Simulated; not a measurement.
## Run report: WH₃Cl₂F, molecular dynamics (part 1 of 3)

The run: molecular dynamics of WH₃Cl₂F. Method and program: RKS PBE/def2-SVP.

It belongs to a series of runs on one base structure; here: dynamics from the highest image of the converged band.

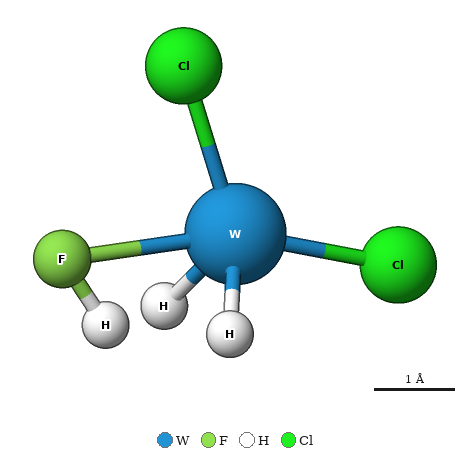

Figure 1. The structure as given in the input (ball-and-stick view, seen at a tilt). Sticks mark near contacts. Bond lengths as drawn: Cl–W 2.22 to 2.27 Å, F–H 1.04 Å, F–W 2.31 Å and H–W 1.70 Å.

Input
```yaml
crystal:
  periodic: [false, false, false]
  atoms:
    - { symbol: W, position_ang: [-0.296558, -0.0002, -0.418691] }
    - { symbol: F, position_ang: [0.316767, 0.004713, 1.809287] }
    - { symbol: H, position_ang: [1.061271, -0.001378, 1.086715] }
    - { symbol: H, position_ang: [0.850837, 1.211107, -0.11598] }
    - { symbol: Cl, position_ang: [-2.299083, 0.015417, 0.652723] }
    - { symbol: H, position_ang: [0.832032, -1.226883, -0.107436] }
    - { symbol: Cl, position_ang: [-0.195665, -0.002776, -2.63712] }
basis:
  gaussian: { orbitals: def2-SVP }
hamiltonian:
  xc: pbe
md:
  timestep: 0.5
  n_steps: 200
  ensemble: nve
  temperature: 300.0
  initial_velocities: maxwell_boltzmann
  seed: 5483
```

Run as:
```bash
dft run input.yaml --threads 2 --pin off --max-ram 3072MiB --backend cpu --events-out ev --progress --plain --runs-dir out
```

Output
```
Engine: dft, x86_64-unknown-linux-gnu
Functional definition: PBE
  parameter kappa = 0.804
  parameter beta = 0.06672455060314922
  exchange = pbe_x(kappa = kappa, mu = beta*pi^2/3)
  correlation = pbe_c(beta = beta)
1019 factors; their error is unknown
mean field evaluation 1: about -29613.2515 eV, gradient 3.1e1 eV
mean field evaluation 2: about -29604.4270 eV, gradient 6.6e1 eV
mean field evaluation 4: about -29615.1173 eV, gradient 1.3e1 eV
mean field evaluation 8: about -29615.5512 eV, gradient 9.3e-2 eV
mean field evaluation 16: about -29615.4849 eV, gradient 5.2e-4 eV
mean field -29615.48486929 eV, -1088.3489948497 hartree, gradient 1.8e-5 eV, S^2 0.000000; 2 other end points of the search recorded, 0 dependent functions left out
the calculation of the forces begins
reference -29615.48493084 eV, -1088.3489971116 hartree; 30, 30 occupied and 67, 67 virtual orbitals, 1019 factors
md step     0: t =     0.00 fs  T =   300.0 K  F+E_penalty+E_count = -29615.48486929 eV  E_kin = 0.193890 eV  conserved = -29615.29097929 eV  (62 SCF iters)
these checks for a lower state are left out or cut short: starts, cluster_reference, orbital_swaps, neighbouring_geometries, increment
1019 factors; their error is unknown
mean field evaluation 32: about -29615.4825 eV, gradient 1.1e-4 eV
mean field -29615.48248178 eV, -1088.3489071104 hartree, gradient 8.4e-6 eV, S^2 0.000000; 0 other end points of the search recorded, 0 dependent functions left out
the calculation of the forces begins
reference -29615.48254330 eV, -1088.3489093713 hartree; 30, 30 occupied and 67, 67 virtual orbitals, 1019 factors
md step     1: t =     0.50 fs  T =   296.3 K  F+E_penalty+E_count = -29615.48248178 eV  E_kin = 0.191525 eV  conserved = -29615.29095709 eV  (33 SCF iters)
[... from here on the SCF iterations and repeated set-up lines of each step are left out, up to the last step ...]
md step     2: t =     1.00 fs  T =   286.4 K  F+E_penalty+E_count = -29615.47597017 eV  E_kin = 0.185068 eV  conserved = -29615.29090214 eV  (34 SCF iters)
md step     3: t =     1.50 fs  T =   271.4 K  F+E_penalty+E_count = -29615.46619691 eV  E_kin = 0.175375 eV  conserved = -29615.29082204 eV  (34 SCF iters)
md step     4: t =     2.00 fs  T =   253.3 K  F+E_penalty+E_count = -29615.45442700 eV  E_kin = 0.163700 eV  conserved = -29615.29072738 eV  (34 SCF iters)
md step     5: t =     2.50 fs  T =   234.5 K  F+E_penalty+E_count = -29615.44215697 eV  E_kin = 0.151526 eV  conserved = -29615.29063117 eV  (34 SCF iters)
md step     6: t =     3.00 fs  T =   217.2 K  F+E_penalty+E_count = -29615.43090681 eV  E_kin = 0.140360 eV  conserved = -29615.29054713 eV  (34 SCF iters)
md step     7: t =     3.50 fs  T =   203.5 K  F+E_penalty+E_count = -29615.42200276 eV  E_kin = 0.131515 eV  conserved = -29615.29048755 eV  (35 SCF iters)
md step     8: t =     4.00 fs  T =   194.8 K  F+E_penalty+E_count = -29615.41638473 eV  E_kin = 0.125924 eV  conserved = -29615.29046075 eV  (35 SCF iters)
md step     9: t =     4.50 fs  T =   191.9 K  F+E_penalty+E_count = -29615.41447511 eV  E_kin = 0.124006 eV  conserved = -29615.29046946 eV  (35 SCF iters)
md step    10: t =     5.00 fs  T =   194.4 K  F+E_penalty+E_count = -29615.41613460 eV  E_kin = 0.125624 eV  conserved = -29615.29051039 eV  (35 SCF iters)
md step    11: t =     5.50 fs  T =   201.4 K  F+E_penalty+E_count = -29615.42071217 eV  E_kin = 0.130137 eV  conserved = -29615.29057518 eV  (35 SCF iters)
md step    12: t =     6.00 fs  T =   211.2 K  F+E_penalty+E_count = -29615.42717451 eV  E_kin = 0.136522 eV  conserved = -29615.29065251 eV  (36 SCF iters)
md step    13: t =     6.50 fs  T =   222.1 K  F+E_penalty+E_count = -29615.43428356 eV  E_kin = 0.143553 eV  conserved = -29615.29073048 eV  (36 SCF iters)
md step    14: t =     7.00 fs  T =   232.1 K  F+E_penalty+E_count = -29615.44078474 eV  E_kin = 0.149986 eV  conserved = -29615.29079871 eV  (35 SCF iters)
md step    15: t =     7.50 fs  T =   239.4 K  F+E_penalty+E_count = -29615.44557402 eV  E_kin = 0.154725 eV  conserved = -29615.29084950 eV  (35 SCF iters)
md step    16: t =     8.00 fs  T =   242.8 K  F+E_penalty+E_count = -29615.44782371 eV  E_kin = 0.156945 eV  conserved = -29615.29087822 eV  (35 SCF iters)
md step    17: t =     8.50 fs  T =   241.6 K  F+E_penalty+E_count = -29615.44706056 eV  E_kin = 0.156177 eV  conserved = -29615.29088312 eV  (36 SCF iters)
md step    18: t =     9.00 fs  T =   235.7 K  F+E_penalty+E_count = -29615.44319828 eV  E_kin = 0.152334 eV  conserved = -29615.29086443 eV  (36 SCF iters)
md step    19: t =     9.50 fs  T =   225.5 K  F+E_penalty+E_count = -29615.43653276 eV  E_kin = 0.145708 eV  conserved = -29615.29082436 eV  (36 SCF iters)
md step    20: t =    10.00 fs  T =   211.9 K  F+E_penalty+E_count = -29615.42770571 eV  E_kin = 0.136939 eV  conserved = -29615.29076704 eV  (36 SCF iters)
md step    21: t =    10.50 fs  T =   196.4 K  F+E_penalty+E_count = -29615.41763963 eV  E_kin = 0.126942 eV  conserved = -29615.29069794 eV  (35 SCF iters)
md step    22: t =    11.00 fs  T =   180.8 K  F+E_penalty+E_count = -29615.40744609 eV  E_kin = 0.116822 eV  conserved = -29615.29062429 eV  (34 SCF iters)
md step    23: t =    11.50 fs  T =   166.7 K  F+E_penalty+E_count = -29615.39830630 eV  E_kin = 0.107751 eV  conserved = -29615.29055493 eV  (35 SCF iters)
md step    24: t =    12.00 fs  T =   156.0 K  F+E_penalty+E_count = -29615.39132825 eV  E_kin = 0.100829 eV  conserved = -29615.29049959 eV  (35 SCF iters)
md step    25: t =    12.50 fs  T =   150.0 K  F+E_penalty+E_count = -29615.38739311 eV  E_kin = 0.096926 eV  conserved = -29615.29046713 eV  (35 SCF iters)
md step    26: t =    13.00 fs  T =   149.4 K  F+E_penalty+E_count = -29615.38701512 eV  E_kin = 0.096551 eV  conserved = -29615.29046412 eV  (35 SCF iters)
md step    27: t =    13.50 fs  T =   154.3 K  F+E_penalty+E_count = -29615.39024232 eV  E_kin = 0.099750 eV  conserved = -29615.29049248 eV  (34 SCF iters)
md step    28: t =    14.00 fs  T =   164.1 K  F+E_penalty+E_count = -29615.39662631 eV  E_kin = 0.106077 eV  conserved = -29615.29054906 eV  (35 SCF iters)
md step    29: t =    14.50 fs  T =   177.4 K  F+E_penalty+E_count = -29615.40527253 eV  E_kin = 0.114647 eV  conserved = -29615.29062587 eV  (35 SCF iters)
md step    30: t =    15.00 fs  T =   192.3 K  F+E_penalty+E_count = -29615.41496552 eV  E_kin = 0.124254 eV  conserved = -29615.29071154 eV  (34 SCF iters)
md step    31: t =    15.50 fs  T =   206.6 K  F+E_penalty+E_count = -29615.42434617 eV  E_kin = 0.133553 eV  conserved = -29615.29079363 eV  (33 SCF iters)
md step    32: t =    16.00 fs  T =   218.5 K  F+E_penalty+E_count = -29615.43210753 eV  E_kin = 0.141247 eV  conserved = -29615.29086065 eV  (33 SCF iters)
md step    33: t =    16.50 fs  T =   226.3 K  F+E_penalty+E_count = -29615.43717755 eV  E_kin = 0.146274 eV  conserved = -29615.29090360 eV  (34 SCF iters)
md step    34: t =    17.00 fs  T =   228.9 K  F+E_penalty+E_count = -29615.43886329 eV  E_kin = 0.147946 eV  conserved = -29615.29091681 eV  (67 SCF iters)
md step    35: t =    17.50 fs  T =   226.0 K  F+E_penalty+E_count = -29615.43694101 eV  E_kin = 0.146042 eV  conserved = -29615.29089872 eV  (33 SCF iters)
md step    36: t =    18.00 fs  T =   217.9 K  F+E_penalty+E_count = -29615.43168238 eV  E_kin = 0.140830 eV  conserved = -29615.29085189 eV  (33 SCF iters)
md step    37: t =    18.50 fs  T =   205.8 K  F+E_penalty+E_count = -29615.42381450 eV  E_kin = 0.133032 eV  conserved = -29615.29078295 eV  (35 SCF iters)
md step    38: t =    19.00 fs  T =   191.4 K  F+E_penalty+E_count = -29615.41441505 eV  E_kin = 0.123713 eV  conserved = -29615.29070198 eV  (35 SCF iters)
md step    39: t =    19.50 fs  T =   176.6 K  F+E_penalty+E_count = -29615.40475291 eV  E_kin = 0.114132 eV  conserved = -29615.29062114 eV  (35 SCF iters)
md step    40: t =    20.00 fs  T =   163.3 K  F+E_penalty+E_count = -29615.39609534 eV  E_kin = 0.105542 eV  conserved = -29615.29055309 eV  (35 SCF iters)
md step    41: t =    20.50 fs  T =   153.2 K  F+E_penalty+E_count = -29615.38951191 eV  E_kin = 0.099004 eV  conserved = -29615.29050797 eV  (35 SCF iters)
md step    42: t =    21.00 fs  T =   147.3 K  F+E_penalty+E_count = -29615.38571400 eV  E_kin = 0.095222 eV  conserved = -29615.29049168 eV  (33 SCF iters)
md step    43: t =    21.50 fs  T =   146.1 K  F+E_penalty+E_count = -29615.38496075 eV  E_kin = 0.094456 eV  conserved = -29615.29050470 eV  (33 SCF iters)
md step    44: t =    22.00 fs  T =   149.3 K  F+E_penalty+E_count = -29615.38704947 eV  E_kin = 0.096507 eV  conserved = -29615.29054228 eV  (35 SCF iters)
md step    45: t =    22.50 fs  T =   156.0 K  F+E_penalty+E_count = -29615.39138687 eV  E_kin = 0.100791 eV  conserved = -29615.29059607 eV  (36 SCF iters)
md step    46: t =    23.00 fs  T =   164.7 K  F+E_penalty+E_count = -29615.39711782 eV  E_kin = 0.106461 eV  conserved = -29615.29065633 eV  (36 SCF iters)
md step    47: t =    23.50 fs  T =   174.2 K  F+E_penalty+E_count = -29615.40327768 eV  E_kin = 0.112564 eV  conserved = -29615.29071393 eV  (36 SCF iters)
md step    48: t =    24.00 fs  T =   182.8 K  F+E_penalty+E_count = -29615.40893593 eV  E_kin = 0.118174 eV  conserved = -29615.29076212 eV  (36 SCF iters)
md step    49: t =    24.50 fs  T =   189.6 K  F+E_penalty+E_count = -29615.41330656 eV  E_kin = 0.122510 eV  conserved = -29615.29079682 eV  (35 SCF iters)
md step    50: t =    25.00 fs  T =   193.4 K  F+E_penalty+E_count = -29615.41581750 eV  E_kin = 0.125001 eV  conserved = -29615.29081665 eV  (35 SCF iters)
md step    51: t =    25.50 fs  T =   193.9 K  F+E_penalty+E_count = -29615.41614007 eV  E_kin = 0.125319 eV  conserved = -29615.29082124 eV  (34 SCF iters)
md step    52: t =    26.00 fs  T =   190.9 K  F+E_penalty+E_count = -29615.41419252 eV  E_kin = 0.123381 eV  conserved = -29615.29081186 eV  (35 SCF iters)
md step    53: t =    26.50 fs  T =   184.6 K  F+E_penalty+E_count = -29615.41012442 eV  E_kin = 0.119335 eV  conserved = -29615.29078989 eV  (35 SCF iters)
md step    54: t =    27.00 fs  T =   175.7 K  F+E_penalty+E_count = -29615.40429395 eV  E_kin = 0.113537 eV  conserved = -29615.29075698 eV  (35 SCF iters)
md step    55: t =    27.50 fs  T =   164.8 K  F+E_penalty+E_count = -29615.39723879 eV  E_kin = 0.106524 eV  conserved = -29615.29071525 eV  (34 SCF iters)
md step    56: t =    28.00 fs  T =   153.1 K  F+E_penalty+E_count = -29615.38963826 eV  E_kin = 0.098971 eV  conserved = -29615.29066764 eV  (35 SCF iters)
md step    57: t =    28.50 fs  T =   141.8 K  F+E_penalty+E_count = -29615.38226126 eV  E_kin = 0.091643 eV  conserved = -29615.29061867 eV  (34 SCF iters)
md step    58: t =    29.00 fs  T =   132.0 K  F+E_penalty+E_count = -29615.37589391 eV  E_kin = 0.085320 eV  conserved = -29615.29057388 eV  (34 SCF iters)
md step    59: t =    29.50 fs  T =   124.9 K  F+E_penalty+E_count = -29615.37124943 eV  E_kin = 0.080710 eV  conserved = -29615.29053964 eV  (34 SCF iters)
md step    60: t =    30.00 fs  T =   121.2 K  F+E_penalty+E_count = -29615.36886848 eV  E_kin = 0.078346 eV  conserved = -29615.29052199 eV  (33 SCF iters)
md step    61: t =    30.50 fs  T =   121.5 K  F+E_penalty+E_count = -29615.36902742 eV  E_kin = 0.078502 eV  conserved = -29615.29052503 eV  (34 SCF iters)
md step    62: t =    31.00 fs  T =   125.5 K  F+E_penalty+E_count = -29615.37167701 eV  E_kin = 0.081127 eV  conserved = -29615.29054972 eV  (34 SCF iters)
md step    63: t =    31.50 fs  T =   132.8 K  F+E_penalty+E_count = -29615.37643023 eV  E_kin = 0.085837 eV  conserved = -29615.29059325 eV  (34 SCF iters)
md step    64: t =    32.00 fs  T =   142.3 K  F+E_penalty+E_count = -29615.38260807 eV  E_kin = 0.091959 eV  conserved = -29615.29064933 eV  (34 SCF iters)
md step    65: t =    32.50 fs  T =   152.6 K  F+E_penalty+E_count = -29615.38933844 eV  E_kin = 0.098629 eV  conserved = -29615.29070924 eV  (34 SCF iters)
md step    66: t =    33.00 fs  T =   162.3 K  F+E_penalty+E_count = -29615.39569031 eV  E_kin = 0.104927 eV  conserved = -29615.29076360 eV  (34 SCF iters)
md step    67: t =    33.50 fs  T =   170.2 K  F+E_penalty+E_count = -29615.40081856 eV  E_kin = 0.110014 eV  conserved = -29615.29080424 eV  (33 SCF iters)
md step    68: t =    34.00 fs  T =   175.3 K  F+E_penalty+E_count = -29615.40409325 eV  E_kin = 0.113268 eV  conserved = -29615.29082502 eV  (34 SCF iters)
md step    69: t =    34.50 fs  T =   177.0 K  F+E_penalty+E_count = -29615.40519439 eV  E_kin = 0.114372 eV  conserved = -29615.29082274 eV  (33 SCF iters)
md step    70: t =    35.00 fs  T =   175.4 K  F+E_penalty+E_count = -29615.40415749 eV  E_kin = 0.113359 eV  conserved = -29615.29079833 eV  (33 SCF iters)
md step    71: t =    35.50 fs  T =   171.1 K  F+E_penalty+E_count = -29615.40135974 eV  E_kin = 0.110603 eV  conserved = -29615.29075633 eV  (34 SCF iters)
md step    72: t =    36.00 fs  T =   165.2 K  F+E_penalty+E_count = -29615.39744828 eV  E_kin = 0.106744 eV  conserved = -29615.29070471 eV  (33 SCF iters)
md step    73: t =    36.50 fs  T =   158.7 K  F+E_penalty+E_count = -29615.39321858 eV  E_kin = 0.102566 eV  conserved = -29615.29065303 eV  (34 SCF iters)
md step    74: t =    37.00 fs  T =   153.0 K  F+E_penalty+E_count = -29615.38946658 eV  E_kin = 0.098856 eV  conserved = -29615.29061052 eV  (62 SCF iters)
md step    75: t =    37.50 fs  T =   148.9 K  F+E_penalty+E_count = -29615.38684616 eV  E_kin = 0.096262 eV  conserved = -29615.29058414 eV  (33 SCF iters)
md step    76: t =    38.00 fs  T =   147.3 K  F+E_penalty+E_count = -29615.38576406 eV  E_kin = 0.095188 eV  conserved = -29615.29057652 eV  (34 SCF iters)
md step    77: t =    38.50 fs  T =   148.2 K  F+E_penalty+E_count = -29615.38633747 eV  E_kin = 0.095752 eV  conserved = -29615.29058596 eV  (33 SCF iters)
md step    78: t =    39.00 fs  T =   151.3 K  F+E_penalty+E_count = -29615.38841794 eV  E_kin = 0.097810 eV  conserved = -29615.29060746 eV  (34 SCF iters)
md step    79: t =    39.50 fs  T =   156.3 K  F+E_penalty+E_count = -29615.39166723 eV  E_kin = 0.101033 eV  conserved = -29615.29063437 eV  (34 SCF iters)
md step    80: t =    40.00 fs  T =   162.5 K  F+E_penalty+E_count = -29615.39565782 eV  E_kin = 0.104997 eV  conserved = -29615.29066049 eV  (34 SCF iters)
md step    81: t =    40.50 fs  T =   169.1 K  F+E_penalty+E_count = -29615.39996805 eV  E_kin = 0.109286 eV  conserved = -29615.29068168 eV  (33 SCF iters)
md step    82: t =    41.00 fs  T =   175.7 K  F+E_penalty+E_count = -29615.40424873 eV  E_kin = 0.113553 eV  conserved = -29615.29069616 eV  (33 SCF iters)
md step    83: t =    41.50 fs  T =   181.9 K  F+E_penalty+E_count = -29615.40825300 eV  E_kin = 0.117549 eV  conserved = -29615.29070442 eV  (33 SCF iters)
md step    84: t =    42.00 fs  T =   187.4 K  F+E_penalty+E_count = -29615.41183192 eV  E_kin = 0.121123 eV  conserved = -29615.29070854 eV  (33 SCF iters)
md step    85: t =    42.50 fs  T =   192.2 K  F+E_penalty+E_count = -29615.41490756 eV  E_kin = 0.124197 eV  conserved = -29615.29071057 eV  (33 SCF iters)
md step    86: t =    43.00 fs  T =   196.1 K  F+E_penalty+E_count = -29615.41744087 eV  E_kin = 0.126728 eV  conserved = -29615.29071242 eV  (32 SCF iters)
md step    87: t =    43.50 fs  T =   199.1 K  F+E_penalty+E_count = -29615.41940554 eV  E_kin = 0.128691 eV  conserved = -29615.29071462 eV  (32 SCF iters)
md step    88: t =    44.00 fs  T =   201.2 K  F+E_penalty+E_count = -29615.42077931 eV  E_kin = 0.130063 eV  conserved = -29615.29071675 eV  (33 SCF iters)
md step    89: t =    44.50 fs  T =   202.4 K  F+E_penalty+E_count = -29615.42155196 eV  E_kin = 0.130835 eV  conserved = -29615.29071715 eV  (32 SCF iters)
md step    90: t =    45.00 fs  T =   202.7 K  F+E_penalty+E_count = -29615.42174671 eV  E_kin = 0.131033 eV  conserved = -29615.29071418 eV  (32 SCF iters)
```

Cost: the PBE/def2-SVP dynamics run behind this (7 atoms in its input) took 3.3 min (wall time) on 2 threads of AMD EPYC 9R45 (Zen 5), with a peak memory of 0.2 GiB. The host was shared with other jobs. The program was a development build.
